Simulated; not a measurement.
## Ru(0001) with 2 layers of random Ru-Nb, 2x2: scattering by chemical disorder

How strongly does chemical disorder scatter in Ru(0001) with 2 layers of random Ru-Nb, 2x2?

Main program and level: unnamed code; plane-wave DFT, PBE, PAW files; ballistic transport by layer matching (Landauer), zero bias; PAW set soft_1.

### Step 1. The starting structure

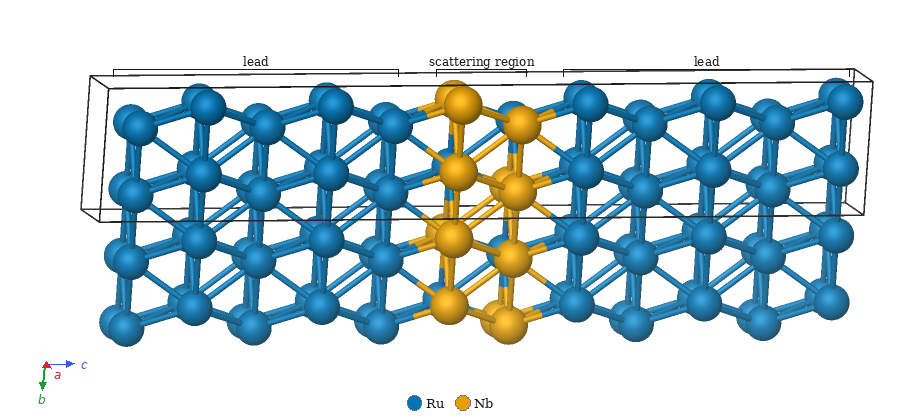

Start, viewed from the side, with the c axis across the page; ruthenium blue, niobium orange. 1×2×1 cells are drawn.

The cell holds 48 atoms: 42 Ru and 6 Nb. Its edges and angles: a = 5.412 Å, b = 5.412 Å, c = 25.691 Å, α = 90.0°, β = 90.0°, γ = 120.0°. It derives from Ru. Regions: lead, 40 atoms (40 Ru); scattering region, 8 atoms (6 Nb and 2 Ru). The structure is stacked along c, and the current runs across the ab planes.

### Step 2. With 2 alloy layers

In 2 layers a share of 0.75 of the sites is given to Nb at random. The layers about the cell's end stay perfect and serve as the lead. Energies from -0.05 to 0.05 eV in steps of 0.05 eV are too few for the program's thermal sum, so it prints no conductance; for a metal the transmission near the Fermi level serves, at a fraction of the cost.

input.yaml

```yaml
crystal:
  lattice:
    - [5.4116, 0.0, 0.0]
    - [-2.7058, 4.6865830751, 0.0]
    - [0.0, 0.0, 25.6914]
  atoms:
    - { symbol: Ru, position: [0.1666666667, 0.3333333333, 0.0416666667] }
    - { symbol: Ru, position: [0.1666666667, 0.8333333333, 0.0416666667] }
    - { symbol: Ru, position: [0.6666666667, 0.3333333333, 0.0416666667] }
    - { symbol: Ru, position: [0.6666666667, 0.8333333333, 0.0416666667] }
    - { symbol: Ru, position: [0.3333333333, 0.1666666667, 0.125] }
    - { symbol: Ru, position: [0.3333333333, 0.6666666667, 0.125] }
    - { symbol: Ru, position: [0.8333333333, 0.1666666667, 0.125] }
    - { symbol: Ru, position: [0.8333333333, 0.6666666667, 0.125] }
    - { symbol: Ru, position: [0.1666666667, 0.3333333333, 0.2083333333] }
    - { symbol: Ru, position: [0.1666666667, 0.8333333333, 0.2083333333] }
    - { symbol: Ru, position: [0.6666666667, 0.3333333333, 0.2083333333] }
    - { symbol: Ru, position: [0.6666666667, 0.8333333333, 0.2083333333] }
    - { symbol: Ru, position: [0.3333333333, 0.1666666667, 0.2916666667] }
    - { symbol: Ru, position: [0.3333333333, 0.6666666667, 0.2916666667] }
    - { symbol: Ru, position: [0.8333333333, 0.1666666667, 0.2916666667] }
    - { symbol: Ru, position: [0.8333333333, 0.6666666667, 0.2916666667] }
    - { symbol: Ru, position: [0.1666666667, 0.3333333333, 0.375] }
    - { symbol: Ru, position: [0.1666666667, 0.8333333333, 0.375] }
    - { symbol: Ru, position: [0.6666666667, 0.3333333333, 0.375] }
    - { symbol: Ru, position: [0.6666666667, 0.8333333333, 0.375] }
    - { symbol: Nb, position: [0.3333333333, 0.1666666667, 0.4583333333] }
    - { symbol: Ru, position: [0.3333333333, 0.6666666667, 0.4583333333] }
    - { symbol: Nb, position: [0.8333333333, 0.1666666667, 0.4583333333] }
    - { symbol: Nb, position: [0.8333333333, 0.6666666667, 0.4583333333] }
    - { symbol: Ru, position: [0.1666666667, 0.3333333333, 0.5416666667] }
    - { symbol: Nb, position: [0.1666666667, 0.8333333333, 0.5416666667] }
    - { symbol: Nb, position: [0.6666666667, 0.3333333333, 0.5416666667] }
    - { symbol: Nb, position: [0.6666666667, 0.8333333333, 0.5416666667] }
    - { symbol: Ru, position: [0.3333333333, 0.1666666667, 0.625] }
    - { symbol: Ru, position: [0.3333333333, 0.6666666667, 0.625] }
    - { symbol: Ru, position: [0.8333333333, 0.1666666667, 0.625] }
    - { symbol: Ru, position: [0.8333333333, 0.6666666667, 0.625] }
    - { symbol: Ru, position: [0.1666666667, 0.3333333333, 0.7083333333] }
    - { symbol: Ru, position: [0.1666666667, 0.8333333333, 0.7083333333] }
    - { symbol: Ru, position: [0.6666666667, 0.3333333333, 0.7083333333] }
    - { symbol: Ru, position: [0.6666666667, 0.8333333333, 0.7083333333] }
    - { symbol: Ru, position: [0.3333333333, 0.1666666667, 0.7916666667] }
    - { symbol: Ru, position: [0.3333333333, 0.6666666667, 0.7916666667] }
    - { symbol: Ru, position: [0.8333333333, 0.1666666667, 0.7916666667] }
    - { symbol: Ru, position: [0.8333333333, 0.6666666667, 0.7916666667] }
    - { symbol: Ru, position: [0.1666666667, 0.3333333333, 0.875] }
    - { symbol: Ru, position: [0.1666666667, 0.8333333333, 0.875] }
    - { symbol: Ru, position: [0.6666666667, 0.3333333333, 0.875] }
    - { symbol: Ru, position: [0.6666666667, 0.8333333333, 0.875] }
    - { symbol: Ru, position: [0.3333333333, 0.1666666667, 0.9583333333] }
    - { symbol: Ru, position: [0.3333333333, 0.6666666667, 0.9583333333] }
    - { symbol: Ru, position: [0.8333333333, 0.1666666667, 0.9583333333] }
    - { symbol: Ru, position: [0.8333333333, 0.6666666667, 0.9583333333] }
kpoints:
  mp_grid: { grid: [5, 5, 1] }
hamiltonian:
  xc: pbe
  pseudopotentials: { kind: paw, paw: { folder: soft_1 } }
scf:
  occupations: { method: fermi_dirac, width: 0.1 }
output:
  transmission:
    leads: [[0, 8]]
    kmesh: [10, 10]
    e_range: [-0.05, 0.05]
    de: 0.05
  write_potential: true
  write_density: true
  volumetric_format: npy
```

The run is started by

```
$ dft run input.yaml --threads 8 --pin off --max-ram 15360MiB --backend cpu --events-out ev --progress --plain --runs-dir out
```

Numbers of over 12 decimals in the logs are rounded to 6 here.

The log of the run:

```text
Engine: dft, x86_64-unknown-linux-gnu
Pseudopotentials: kind: paw
Pseudopotential: Ru, paw, valence charge 16, recommended cutoff 420 eV (normal), soft_1/Ru.paw
Pseudopotential: Nb, paw, valence charge 13, recommended cutoff 420 eV (normal), soft_1/Nb.paw
Functional definition: PBE
  parameter kappa = 0.804
  parameter beta = 0.066725
  exchange = pbe_x(kappa = kappa, mu = beta*pi^2/3)
  correlation = pbe_c(beta = beta)
Crystal: 48 atoms, lattice volume = 651.583 Å³
Basis set: ecut = 420 eV, 12691 PW (Γ)
Bands: 450, of which v1, the nominal top of the filled ones, is band 375 counted from 1 (374 counted from 0)
Symmetry: 4 space group operations
Space group: C2/m (ITA 12), of the structure as read, at distance tolerance 8.7e-5 Å
k-points: 9 of 25
Non-local potential: Ru, projectors of the file, l = 0: 3, l = 1: 2, l = 2: 2, l = 3: 1
Non-local potential: Nb, projectors of the file, l = 0: 3, l = 1: 2, l = 2: 2, l = 3: 1
PAW form: soft (Blöchl's): semilocal exchange-correlation on the pseudo side does not see the compensation charge
PAW one-centre angular grid: Ru, 590 points (default); XC on 64 Gauss nodes
PAW one-centre angular grid: Nb, 590 points (default); XC on 64 Gauss nodes
Initial density: superposition of atomic densities (chi_scale 0.1, normalization cell, long waves of neutral atoms (reshape's long-wave potential 13.62 eV rms, cloud 3.10 Å wide))
Initial wavefunctions: pseudopotential atomic-orbital guess
Functional: x = pbe(κ = 0.804, μ = 0.219515), c = pbe(β = 0.066725)
SCF iter   1: F=—  HF=-274332.906566 eV  |F-HF|=—  |Δ(HF+E_count)|=         —  Δρ=2.14e-1  dr2=4.82e3  ethr=3.10e-3  ⟨swp⟩=5.0  Hψ=13898  notcnv=0
preconditioner: auto → Kerker (q_TF=auto, 2.793 Å⁻¹)  [metal: Δε(μ)=0.001 eV  Ē_g=5.322 eV  σ=0.100 eV  W_gap=0.00  n_scr=268 (ndim 8)  ℏωp=27.8 eV  f_vac=0.000  D(μ)=39.07/eV (n_scr^D=380)]
SCF iter   2: F=—  HF=-274255.967492 eV  |F-HF|=—  |Δ(HF+E_count)|=    7.69e1  Δρ=1.16e-1  dr2=2.21e3  ethr=3.10e-3  ⟨swp⟩=2.9  Hψ=8165  notcnv=0  defer=27
SCF iter   3: F=—  HF=-274217.199617 eV  |F-HF|=—  |Δ(HF+E_count)|=    3.88e1  Δρ=2.90e-2  dr2=7.79e0  ethr=3.10e-3  ⟨swp⟩=3.0  Hψ=7338  notcnv=0  defer=9
SCF iter   4: F=—  HF=-274216.057042 eV  |F-HF|=—  |Δ(HF+E_count)|=    1.14e0  Δρ=9.06e-3  dr2=2.03e1  ethr=1.04e-3  ⟨swp⟩=2.0  Hψ=6840  notcnv=0  defer=49  recentre
SCF iter   5: F=—  HF=-274216.066622 eV  |F-HF|=—  |Δ(HF+E_count)|=   9.58e-3  Δρ=1.39e-2  dr2=2.18e0  ethr=1.04e-3  ⟨swp⟩=2.7  Hψ=5018  notcnv=0  defer=50
SCF iter   6: F=—  HF=-274215.800761 eV  |F-HF|=—  |Δ(HF+E_count)|=   2.66e-1  Δρ=3.80e-3  dr2=6.38e-1  ethr=2.90e-4  ⟨swp⟩=2.6  Hψ=5751  notcnv=0  defer=50
SCF iter   7: F=—  HF=-274215.780164 eV  |F-HF|=—  |Δ(HF+E_count)|=   2.06e-2  Δρ=6.21e-4  dr2=3.82e-2  ethr=8.51e-5  ⟨swp⟩=1.0  Hψ=4368  notcnv=0  defer=50
SCF iter   8: F=—  HF=-274215.779788 eV  |F-HF|=—  |Δ(HF+E_count)|=   3.76e-4  Δρ=2.05e-4  dr2=1.10e-2  ethr=5.09e-6  ⟨swp⟩=1.0  Hψ=3999  notcnv=0  defer=50
SCF iter   9: F=—  HF=-274215.779744 eV  |F-HF|=—  |Δ(HF+E_count)|=   4.40e-5  Δρ=4.83e-5  dr2=7.17e-4  ethr=1.47e-6  ⟨swp⟩=1.0  Hψ=3999  notcnv=0  defer=50
SCF iter  10: F=—  HF=-274215.779736 eV  |F-HF|=—  |Δ(HF+E_count)|=   7.82e-6  Δρ=1.23e-5  dr2=4.02e-5  ethr=9.56e-8  ⟨swp⟩=1.0  Hψ=3999  notcnv=0  defer=50
SCF iter  11: F=—  HF=-274215.780795 eV  |F-HF|=—  |Δ(HF+E_count)|=   1.06e-3  Δρ=1.37e-6  dr2=7.34e-8  ethr=1.33e-11  ⟨swp⟩=7.8  Hψ=14390  notcnv=0
SCF iter  12: F=-274215.780795 eV  HF=-274215.780795 eV  |F-HF|=2.74e-9  |Δ(HF+E_count)|=   2.79e-9  Δρ=4.42e-7  dr2=3.01e-9  ethr=9.78e-12  ⟨swp⟩=1.0  Hψ=8116  notcnv=0
SCF 1 converged in 12 iterations: F = -274215.780795 eV  dr2 = 3.01e-9
  greatest PAW one-centre occupation: 1.000 electrons in one spin orbital (limit 2), on the Ru atom at site 24 (counted from 0), in its partial waves of l = 0
transmission: 168 of 1488 steps passed
transmission: 312 of 1488 steps passed
[...]
transmission: 1488 of 1488 steps passed
SCF converged after 12 iterations
Free energy (F): -274215.780795 eV
Harris-Foulkes:  -274215.780795 eV  (|F-HF|=2.74e-9)
Internal energy: -274214.121431 eV  (E = F + TS)
E sigma→0 (E₀):  -274214.951113 eV
Entropy (-TS):   -1.659364 eV (-34.570 meV/atom)
Fermi energy:    23.522657 eV
--- Per-component energies (eV) ---
  E_band       = -2203.860224
  E_kinetic    = 21670.818655
  E_local      = -59999.898624  (includes V_loc(G=0)·N_el)
  E_nonlocal   = 17912.872696
  E_hartree    = 20615.786977
  E_xc         = -8169.961173
  E_vxc        = -10281.208035  (∫ρ·V_xc dr)
  E_paw        = -165568.225100  (= ΣΔE_a)
  E_vpaw       = -12738.042671  (= ΣTr[D̂ρ^β])
  E_aug_tail   = 0.026662  (compensation charges beyond the density's cutoff)
  E_ewald      = -100675.541524
  E_smearing   = -1.659364  (= −TS)
  E_closure    = 0.000000  (closes the sum)
  Σ components = -274215.780795   (vs F -274215.780795, Δ=0.00e0)
--- Band table (eV; the first three rows and the last of 9) ---
  k-point 0: bands = [... 371 lower, 24.2501, 24.2550, 24.2644, 24.2654, 24.2801, 24.3218, 24.4188, 24.4223, ... 71 higher]
  k-point 1: bands = [... 371 lower, 23.7248, 23.7559, 23.7964, 23.7977, 23.8440, 23.8588, 23.9623, 23.9742, ... 71 higher]
  k-point 2: bands = [... 371 lower, 23.2251, 23.2524, 23.2801, 23.3076, 23.3664, 23.4123, 23.4402, 23.4829, ... 71 higher]
  k-point 8: bands = [... 371 lower, 23.3114, 23.3983, 23.4367, 23.4560, 23.5050, 23.5316, 23.5346, 23.6205, ... 71 higher]
--- Transmission ---
  basis      : 223 plane waves across, 48 finite elements along
  points     : 31, standing for a mesh of 10 x 10
  energies   : 3 from -0.050000 to 0.050000 eV about the Fermi level, 0.050000 eV apart; the leads are filled to 0.000000 eV, and channels, transmission and decay are at 0.000000 eV
  crystal 0  : Ru8, at the sites [0, 8], period 4.2819 Å, over 21.41 Å; its Hamiltonian steps by up to 32.3 meV: too much for a lead, lay more layers or, if its atoms are ordered, name the step of that order
    offset         : up to 0.0000 Å between an atom of the period and one for which it stands
    channels       : 5.280000e0 a spin
    conductance    : none, the energies end too early or step too widely for 300 K: set another output.transmission.e_range or a lower de, or, where they end at an eighth of basis.ecutwfc, a higher one
  junction   : crystal 0 to crystal 0, 0.70 to 22.11 Å
    transmission   : 2.521554e0 a spin
    conductance    : none, the energies end too early or step too widely for 300 K: set another output.transmission.e_range or a lower de, or, where they end at an eighth of basis.ecutwfc, a higher one
```

Wall time 1.7 min (8 threads of INTEL XEON PLATINUM 8581C at 2.30GHz (Emerald Rapids), shared host); peak memory 9.8 GiB.

The column dr2 measures how far the density is from self-consistency, as an energy; F and HF (Harris–Foulkes) agree once it is small.

Numbers from this step:

- free energy: -274215.7808 eV
- energy at zero smearing: -274214.9511 eV
- Fermi energy: 23.52 eV
- cell area: 25.36 Å²
- transmission per spin nearest the Fermi level: 2.522
- open channels per spin nearest the Fermi level: 5.28
- step of the lead's potential: 32.3 meV

Per spin. Table of transmission, zone mean by energy, zero at the Fermi level:

```csv
energy (eV),"transmission, zone mean"
-0.0500,2.53
0.0000,2.52
0.0500,2.62
```

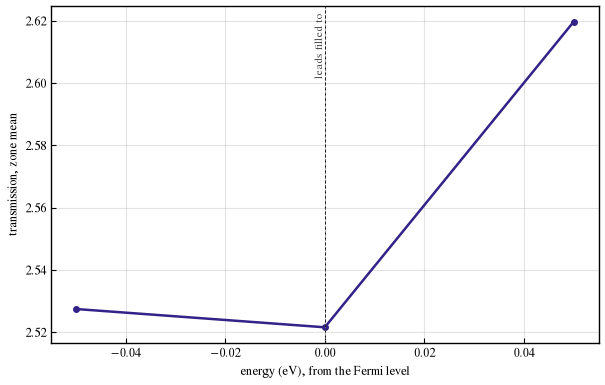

Transmission, zone mean against energy.

Per spin. Open channels, zone mean, lead against energy, zero at the Fermi level:

```csv
energy (eV),"open channels, zone mean, lead"
-0.0500,5.16
0.0000,5.28
0.0500,6
```

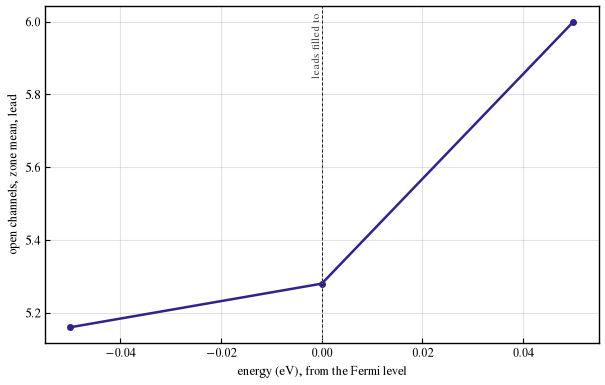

Open channels, zone mean, lead against energy.

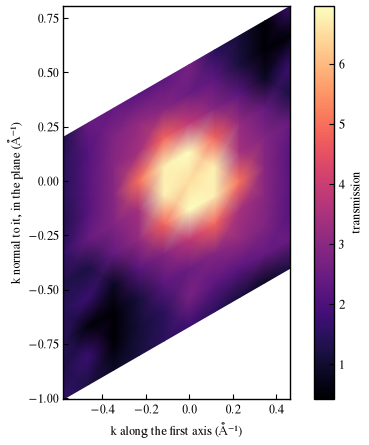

Transmission over k1 and k2. At 0.0000 eV from the Fermi level.

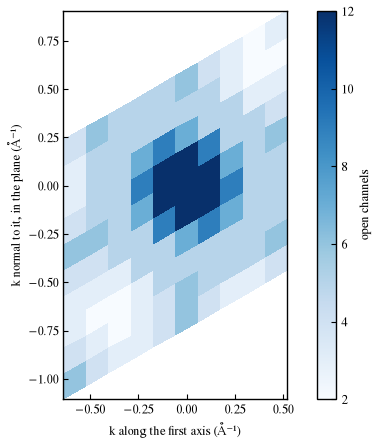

Open channels over k1 and k2. At 0.0000 eV from the Fermi level.

Over the solved energies the transmission per spin lies between 2.52 and 2.62, out of 5.48 channels of the lead on average (up to 6). The log calls the step of a lead's potential too much.

(Part 1 of 2 ends here.)

[Logs are printed without paths, hosts, clocks, repeated set-up lines and the standing remarks that a program may print on its own settings, such as how far it seeks lower states.]

[Hosts, paths, dates, database ids (printed as entryN), source tags and the programs' standing remarks are cut or masked in the printed files.]
